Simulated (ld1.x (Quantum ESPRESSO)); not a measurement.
# A TM potential for scandium, from input to tests

Do these settings give a usable potential? It is generated, then checked for transferability, scattering, ghosts and hardness.

The numbers are computed with ld1.x (Quantum ESPRESSO) 7.5 (PBEsol, scalar-relativistic, spin-unpolarised reference atom).

### Step 1. The design

The settings as typed:

```
element                 : scandium (Sc, Z = 21)
type                    : norm-conserving Troullier–Martins (Kleinman–Bylander form)
frozen core             : [Ar]
valence charge          : 3
reference configuration : 3d1 4s2 4p0
partial waves           : 4s (bound): rc 2.30 bohr; 4p (bound, empty): rc 3.80 bohr; 3d (bound): rc 2.50 bohr
local potential         : the d channel
core correction         : Bessel-smoothed model core inside 2.05 bohr
```

### Step 2. Generating the potential

The input, Sc.in:

```
 &input
   title='Sc', zed=21., rel=1, dft='PBESOL', iswitch=3,
   config='[Ar] 3d1 4s2 4p0',
   nld=3, rlderiv=4.10, eminld=-2.0, emaxld=5.0, deld=0.02
 /
 &inputp
   pseudotype=2, tm=.true., lloc=2,
   nlcc=.true., new_core_ps=.true., rcore=2.05,
   file_pseudopw='Sc.UPF', file_wfcaegen='ae.wfc', file_wfcncgen='nc.wfc', file_beta='beta', file_chi='chi'
 /
3
4S  1  0   2.00   0.00  2.30  2.30  0.0
4P  2  1   0.00   0.00  3.80  3.80  0.0
3D  3  2   1.00   0.00  2.50  2.50  0.0
 &test
   configts(1)='3d1 4s2 4p0'
 /
```

Command:

```sh
$ ld1.x < Sc.in > Sc.out
```

What the program wrote to Sc.out (without the banner and most projector matrices):

```text
     Program LD1 v.7.5
     --------------------------- All-electron run ----------------------------

     Sc
     scalar relativistic calculation

     atomic number is 21.00
     dft =PBESOL   lsd =0 sic =0 latt =0  beta=0.20 tr2=1.0E-14
     Exchange-correlation= PBESOL
                           (   1   4  10   8   0   0   0)
     mesh =1173 r(mesh) = 100.03074 a.u. xmin = -7.00 dx = 0.01250
     1 Ry =  13.60569312 eV, c = 137.03599908

     n l     nl                  e(Ry)          e(Ha)          e(eV)
     1 0     1S 1( 2.00)      -322.7766      -161.3883     -4391.5994
     2 0     2S 1( 2.00)       -34.8140       -17.4070      -473.6682
     2 1     2P 1( 6.00)       -28.5141       -14.2570      -387.9538
     3 0     3S 1( 2.00)        -4.0333        -2.0167       -54.8761
     3 1     3P 1( 6.00)        -2.4658        -1.2329       -33.5484
     3 2     3D 1( 1.00)        -0.2386        -0.1193        -3.2462
     4 0     4S 1( 2.00)        -0.3078        -0.1539        -4.1880
     4 1     4P 1( 0.00)        -0.1066        -0.0533        -1.4505

     final scf error:  4.7E-15 reached in  30 iterations

     Etot =   -1526.292070 Ry,    -763.146035 Ha,  -20766.261521 eV

     Ekin =    1537.665651 Ry,     768.832826 Ha,   20921.006979 eV
     Encl =   -3627.711114 Ry,   -1813.855557 Ha,  -49357.524158 eV
     Eh   =     639.631808 Ry,     319.815904 Ha,    8702.634097 eV
     Exc  =     -75.878416 Ry,     -37.939208 Ha,   -1032.378439 eV

     normalization and overlap integrals

     s(1S/1S) =  1.000000  <r> =   0.0731  <r2> =    0.0072  r(max) =   0.0476
     s(2S/2S) =  1.000000  <r> =   0.3439  <r2> =    0.1400  r(max) =   0.2845
     s(2P/2P) =  1.000000  <r> =   0.3079  <r2> =    0.1171  r(max) =   0.2329
     s(3S/3S) =  1.000000  <r> =   1.0758  <r2> =    1.3358  r(max) =   0.9213
     s(3P/3P) =  1.000000  <r> =   1.1694  <r2> =    1.6135  r(max) =   0.9685
     s(3D/3D) =  1.000000  <r> =   1.8674  <r2> =    4.8053  r(max) =   1.0974
     s(4S/4S) =  1.000000  <r> =   3.7092  <r2> =   15.8151  r(max) =   3.0971
     s(4P/4P) =  1.000000  <r> =   5.0162  <r2> =   29.5030  r(max) =   4.0268

     ------------------------ End of All-electron run ------------------------

     --------------------- Generating NC pseudopotential ---------------------

      Generating local pot.: lloc=2, matching radius rcloc =   2.5000

      Computing core charge for nlcc:

       r > 2.05 : true rho core
      Core charge pseudized with two Bessel functions
      Integrated core pseudo-charge :   6.12

      Wfc   4S  rcut= 2.294  Using Troullier-Martins method

      Wfc   4P  rcut= 3.783  Using Troullier-Martins method

     ------------------- End of pseudopotential generation -------------------

     [... the all-electron block is printed once more ...]


     Computing logarithmic derivative in   4.10312
     Computing logarithmic derivative in   4.10312
     Computing the partial wave expansion
     R is outside the sphere for l=    0 j= 0.00
     R is outside the sphere for l=    1 j= 0.00
       no projector for channel:   2

     ---------------------- Testing the pseudopotential ----------------------

     Sc
     scalar relativistic calculation

     atomic number is 21.00   valence charge is  3.00
     dft =PBESOL   lsd =0 sic =0 latt =0  beta=0.20 tr2=1.0E-14
     mesh =1173 r(mesh) = 100.03074 xmin = -7.00 dx = 0.01250

     n l     nl             e AE (Ry)        e PS (Ry)    De AE-PS (Ry)
     3 2     3D   1( 1.00)       -0.23859       -0.23859        0.00000
     1 0     4S   1( 2.00)       -0.30781       -0.30781       -0.00000
     2 1     4P   1( 0.00)       -0.10661       -0.10661       -0.00000

     eps = 5.1E-15  iter = 12

     Etot =   -1526.292070 Ry,    -763.146035 Ha,  -20766.261521 eV
     Etotps =    -9.826299 Ry,      -4.913150 Ha,    -133.693611 eV

     Ekin =       4.593185 Ry,       2.296593 Ha,      62.493472 eV
     Encl =      -9.450374 Ry,      -4.725187 Ha,    -128.578893 eV
     Ehrt =       2.632849 Ry,       1.316425 Ha,      35.821739 eV
     Ecxc =      -8.247335 Ry,      -4.123668 Ha,    -112.210710 eV
     (Ecc =      -6.532506 Ry,      -3.266253 Ha,     -88.879266 eV)
     Epseu=       0.645376 Ry,       0.322688 Ha,       8.780781 eV

     ---------------------- End of pseudopotential test ----------------------
```

It took 1.4 s on 1 thread of Neoverse-V1, shared host. This counts the later configuration tests of the new file too.

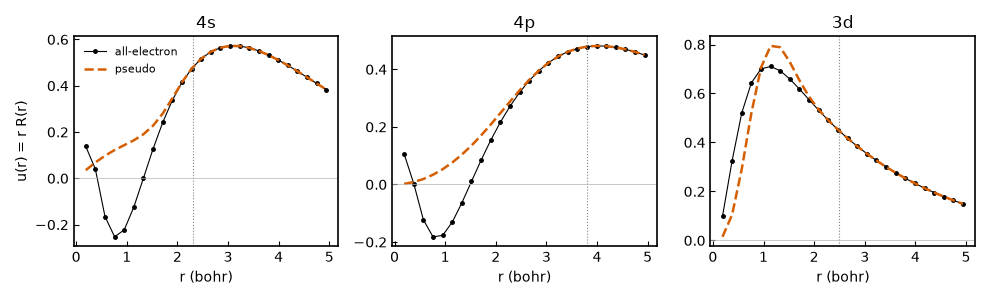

All-electron and pseudo partial waves (4s, 4p, 3d), with the matching radii dotted. The curves join 26 sampled radii, too few to resolve the innermost nodes.

### Step 3. Testing the new file in other configurations

The input, Sc.test.in:

```
 &input
   title='Sc', zed=21., rel=1, dft='PBESOL', iswitch=2,
   config='[Ar] 3d1 4s2 4p0'
 /
 &test
   file_pseudo='Sc.UPF', nconf=8,
   configts(1)='3d1 4s2 4p0',
   configts(2)='3d1 4s1 4p0',
   configts(3)='3d1 4s0 4p0',
   configts(4)='3d1 4s1.5 4p0',
   configts(5)='3d1 4s0 4p2',
   configts(6)='3d2 4s1 4p0',
   configts(7)='3d1.5 4s1.5 4p0',
   configts(8)='3d0 4s2 4p1'
 /
```

Command:

```sh
$ ld1.x < Sc.test.in > Sc.test.out
```

Sc.test.out, the pseudopotential blocks, each with the warnings that came before it:

```text
     ---------------------- Testing the pseudopotential ----------------------

     Sc
     scalar relativistic calculation

     atomic number is 21.00   valence charge is  3.00
     dft =PBESOL   lsd =0 sic =0 latt =0  beta=0.20 tr2=1.0E-14
     mesh =1173 r(mesh) = 100.03074 xmin = -7.00 dx = 0.01250

     n l     nl             e AE (Ry)        e PS (Ry)    De AE-PS (Ry)
     3 2     3D   1( 1.00)       -0.23859       -0.23859        0.00000
     1 0     4S   1( 2.00)       -0.30781       -0.30781       -0.00000
     2 1     4P   1( 0.00)       -0.10661       -0.10661       -0.00000

     eps = 5.6E-15  iter = 12

     Etot =   -1526.292070 Ry,    -763.146035 Ha,  -20766.261521 eV
     Etotps =    -9.826299 Ry,      -4.913150 Ha,    -133.693611 eV

     Ekin =       4.593185 Ry,       2.296593 Ha,      62.493472 eV
     Encl =      -9.450374 Ry,      -4.725187 Ha,    -128.578893 eV
     Ehrt =       2.632849 Ry,       1.316425 Ha,      35.821739 eV
     Ecxc =      -8.247335 Ry,      -4.123668 Ha,    -112.210710 eV
     (Ecc =      -6.532506 Ry,      -3.266253 Ha,     -88.879266 eV)
     Epseu=       0.645376 Ry,       0.322688 Ha,       8.780781 eV

     ---------------------- End of pseudopotential test ----------------------

     Warning: n=2, l=1 expected 0 nodes, found 1
     ---------------------- Testing the pseudopotential ----------------------

     Sc
     [...]
     n l     nl             e AE (Ry)        e PS (Ry)    De AE-PS (Ry)
     3 2     3D   1( 1.00)       -0.73345       -0.73419        0.00074
     1 0     4S   1( 1.00)       -0.71446       -0.71507        0.00061
     2 1     4P   1( 0.00)       -0.46304       -0.50127        0.03823  !

     eps = 9.9E-16  iter = 12

     Etot =   -1525.784699 Ry,    -762.892350 Ha,  -20759.358392 eV
     Etotps =    -9.318727 Ry,      -4.659363 Ha,    -126.787736 eV
     dEtot_ae =       0.507371 Ry
     dEtot_ps =       0.507572 Ry,   Delta E=      -0.000202 Ry

     [...]
     ---------------------- End of pseudopotential test ----------------------

     ---------------------- Testing the pseudopotential ----------------------

     Sc
     [...]
     n l     nl             e AE (Ry)        e PS (Ry)    De AE-PS (Ry)
     3 2     3D   1( 1.00)       -1.31185       -1.32128        0.00943  !
     1 0     4S   1( 0.00)       -1.14970       -1.15585        0.00615  !
     2 1     4P   1( 0.00)       -0.84764       -0.84764        0.00000

     eps = 2.0E-15  iter =  7

     Etot =   -1524.854871 Ry,    -762.427435 Ha,  -20746.707427 eV
     Etotps =    -8.386232 Ry,      -4.193116 Ha,    -114.100493 eV
     dEtot_ae =       1.437199 Ry
     dEtot_ps =       1.440068 Ry,   Delta E=      -0.002868 Ry

     [...]
     ---------------------- End of pseudopotential test ----------------------

     ---------------------- Testing the pseudopotential ----------------------

     Sc
     [...]
     n l     nl             e AE (Ry)        e PS (Ry)    De AE-PS (Ry)
     3 2     3D   1( 1.00)       -0.47416       -0.47411       -0.00005
     1 0     4S   1( 1.50)       -0.50553       -0.50563        0.00010
     2 1     4P   1( 0.00)       -0.27831       -0.27831       -0.00000

     eps = 1.8E-15  iter = 12

     Etot =   -1526.089339 Ry,    -763.044670 Ha,  -20763.503229 eV
     Etotps =    -9.623537 Ry,      -4.811769 Ha,    -130.934896 eV
     dEtot_ae =       0.202731 Ry
     dEtot_ps =       0.202762 Ry,   Delta E=      -0.000031 Ry

     [...]
     ---------------------- End of pseudopotential test ----------------------

     ---------------------- Testing the pseudopotential ----------------------

     Sc
     [...]
     n l     nl             e AE (Ry)        e PS (Ry)    De AE-PS (Ry)
     3 2     3D   1( 1.00)       -0.39785       -0.41012        0.01227  !
     1 0     4S   1( 0.00)       -0.39975       -0.40164        0.00189
     2 1     4P   1( 2.00)       -0.18356       -0.18357        0.00001

     eps = 3.0E-15  iter = 14

     Etot =   -1525.874331 Ry,    -762.937165 Ha,  -20760.577889 eV
     Etotps =    -9.407050 Ry,      -4.703525 Ha,    -127.989432 eV
     dEtot_ae =       0.417739 Ry
     dEtot_ps =       0.419249 Ry,   Delta E=      -0.001510 Ry

     [...]
     ---------------------- End of pseudopotential test ----------------------

     ---------------------- Testing the pseudopotential ----------------------

     Sc
     [...]
     n l     nl             e AE (Ry)        e PS (Ry)    De AE-PS (Ry)
     3 2     3D   1( 2.00)       -0.10036       -0.09510       -0.00526  !
     1 0     4S   1( 1.00)       -0.26159       -0.26557        0.00398
     2 1     4P   1( 0.00)       -0.08552       -0.08995        0.00443

     eps = 1.3E-15  iter = 14

     Etot =   -1526.169783 Ry,    -763.084891 Ha,  -20764.597721 eV
     Etotps =    -9.697910 Ry,      -4.848955 Ha,    -131.946785 eV
     dEtot_ae =       0.122287 Ry
     dEtot_ps =       0.128389 Ry,   Delta E=      -0.006102 Ry

     [...]
     ---------------------- End of pseudopotential test ----------------------

     ---------------------- Testing the pseudopotential ----------------------

     Sc
     [...]
     n l     nl             e AE (Ry)        e PS (Ry)    De AE-PS (Ry)
     3 2     3D   1( 1.50)       -0.15376       -0.14809       -0.00567  !
     1 0     4S   1( 1.50)       -0.27975       -0.28083        0.00108
     2 1     4P   1( 0.00)       -0.09280       -0.09470        0.00191

     eps = 1.5E-15  iter = 15

     Etot =   -1526.242340 Ry,    -763.121170 Ha,  -20765.584910 eV
     Etotps =    -9.774643 Ry,      -4.887322 Ha,    -132.990798 eV
     dEtot_ae =       0.049730 Ry
     dEtot_ps =       0.051656 Ry,   Delta E=      -0.001926 Ry

     [...]
     ---------------------- End of pseudopotential test ----------------------

     BEWARE! Errors in PS-KS equations
     Warning: n=3, l=2 expected 0 nodes, found 1
     ---------------------- Testing the pseudopotential ----------------------

     Sc
     [...]
     n l     nl             e AE (Ry)        e PS (Ry)    De AE-PS (Ry)
     3 2     3D   1( 0.00)       -0.58196       -0.75654        0.17459  !
     1 0     4S   1( 2.00)       -0.42963       -0.83297        0.40334  !
     2 1     4P   1( 1.00)       -0.18409       -0.18409        0.00000

     eps = 1.6E-15  iter = 19

     Etot =   -1526.035661 Ry,    -763.017830 Ha,  -20762.772894 eV
     Etotps =    -9.383292 Ry,      -4.691646 Ha,    -127.666189 eV
     dEtot_ae =       0.256409 Ry
     dEtot_ps =       0.443007 Ry,   Delta E=      -0.186598 Ry

     [...]
     ---------------------- End of pseudopotential test ----------------------
```

1 test gave no usable energy difference (3d0 4s2 4p1).

The tests as a table, with energies relative to 3d1 4s2 4p0. A star marks tests that logged a warning.

```tsv
valence configuration	charge	ΔE all-electron (eV)	error AE − PS (meV)
3d1 4s1 4p0 *	+1	6.903	-2.7
3d1 4s0 4p0	+2	19.554	-39
3d1 4s1.5 4p0	+0.5	2.758	-0.4
3d1 4s0 4p2	0	5.684	-21
3d2 4s1 4p0	0	1.664	-83
3d1.5 4s1.5 4p0	0	0.677	-26
```

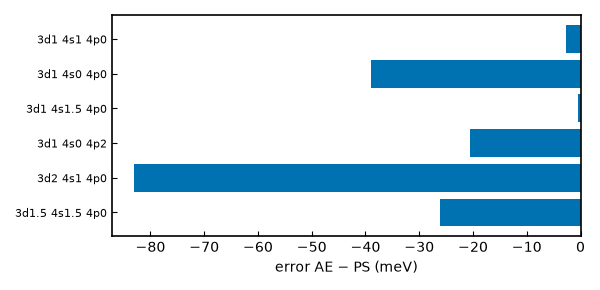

Error of the potential in each test configuration.

### Step 4. Logarithmic derivatives

Taken from the files of the generation run. The phase is arctan(r·u′/u) with u = r·R, unwrapped, with energies in Ry. A pole is an energy at which the radial function vanishes at the test radius. The pseudo phase is shifted by a multiple of π to meet the all-electron one at the reference energy. Levels narrower than the energy grid can be missing from the poles. The last column is the largest difference on the grid between −1 and +1 Ry.

| channel | radius (bohr) | reference (Ry) | poles AE | poles PS | window around the reference with phases within 0.05 rad (Ry) | largest difference near zero (rad) |
| --- | --- | --- | --- | --- | --- | --- |
| s | 4.10 | -0.31 | 0.20, 3.26 | 0.19, 2.62 | below 1.0 | 0.029 |
| p | 4.10 | -0.11 | 0.69, 3.83 | -1.10, 0.69, 3.60 | -1.1 to 1.8 | 0.004 |
| d | 4.10 | -0.24 | -0.18, 1.61, 4.70 | -0.18, 1.82 | below 0.3 | 0.261 |

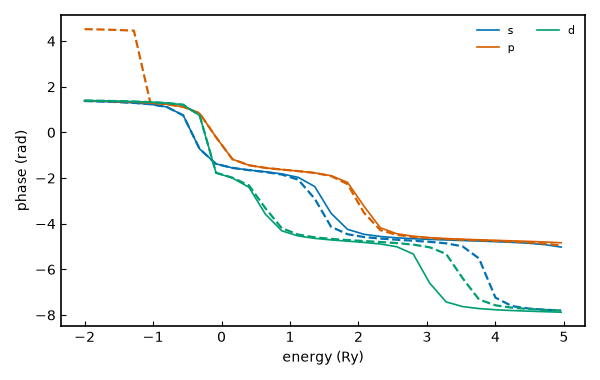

Phases by channel: all-electron solid, pseudo dashed.

### Step 5. Plane-wave convergence, by spherical Bessel functions

A separate test, outside the generator: the pseudo-atom's Hamiltonian at the reference potential is diagonalised in spherical Bessel functions j_l(qr) that vanish at 20 bohr, with q² up to the cutoff.

All-electron valence levels (Ry): 4s -0.3078, 4p -0.1066, 3d -0.2386. The lowest levels of each channel (Ry) by cutoff; the last column sums, over occupied levels, occupation times the distance from the level at 400 Ry. A positive value at high cutoff is not a bound level.

| cutoff (Ry) | s #1 | s #2 | p #1 | p #2 | d #1 | f #1 | Σ f·Δε (mRy) |
| --- | --- | --- | --- | --- | --- | --- | --- |
| 8 | -1.2826 | -0.2902 | -0.1066 | 0.0431 | 0.0293 | 0.1019 | 303.2 |
| 10 | -2.1451 | -0.3023 | -0.1066 | 0.0430 | 0.0249 | 0.1019 | 274.4 |
| 12 | -2.8294 | -0.3060 | -0.1066 | 0.0134 | 0.0147 | 0.1019 | 257.0 |
| 18 | -3.6820 | -0.3071 | -0.6678 | -0.1066 | -0.0917 | 0.1019 | 148.4 |
| 21 | -3.7887 | -0.3072 | -0.8438 | -0.1066 | -0.1487 | 0.1019 | 91.1 |
| 25 | -3.8344 | -0.3074 | -1.0084 | -0.1066 | -0.1911 | 0.1019 | 48.3 |
| 30 | -3.8543 | -0.3077 | -1.0792 | -0.1066 | -0.2248 | 0.1019 | 14.1 |
| 35 | -3.8576 | -0.3077 | -1.0986 | -0.1066 | -0.2358 | 0.1019 | 3.0 |
| 40 | -3.8580 | -0.3077 | -1.1009 | -0.1066 | -0.2382 | 0.1019 | 0.6 |
| 45 | -3.8580 | -0.3078 | -1.1012 | -0.1066 | -0.2385 | 0.1019 | 0.2 |
| 50 | -3.8581 | -0.3078 | -1.1013 | -0.1066 | -0.2385 | 0.1019 | 0.1 |
| 400 | -3.8593 | -0.3078 | -1.1018 | -0.1066 | -0.2386 | 0.1019 | 0.0 |

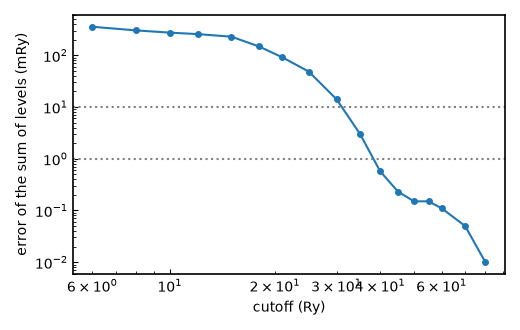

Occupation-weighted error of the valence levels against the cutoff; the dotted lines mark 10 and 1 mRy.

The sum stays within 10 mRy from 35 Ry and within 1 mRy from 40 Ry. The sum leaves out empty levels, which can need more. Ghost test: ghost states, bound below the all-electron valence or empty levels of the same l: s at -52.5 eV, p at -15.0 eV.

### Step 6. Outcome

| quantity | value |
| --- | --- |
| cutoffs for 10 and 1 mRy, occupied levels | 35 Ry and 40 Ry |
| bound ghosts | s at -52.51 eV, p at -14.99 eV |
| largest test error (AE − PS) | -83 meV, for 3d2 4s1 4p0 (1 test unsolved) |
| largest phase difference near zero energy, channels read | 0.261 rad |

What this shows: A bound ghost (s, p) makes it unfit for use: electrons can fall into a state that the atom doesn't have. Close by lies the frozen 3s level (-54.9 eV). The worst unpolarised test, 3d2 4s1 4p0, is off by 83 meV on 1.7 eV; by total energies transferability rates as fair where solved. Of the tests 1 gave no usable energy difference, which is a warning in itself. By its cutoff, 35 Ry for the looser tolerance, it is soft on the atom at that tolerance. The slowest occupied level is 3d: taken alone it needs 40 Ry to come within 1 mRy, against 15 Ry for 4s. Near zero energy the largest phase difference among the channels read is 0.26 rad, in the d channel. The pseudo curves have a pole with no partner nearby in the atom's: p at -1.10 Ry. All of this concerns the isolated atom, not yet a solid.
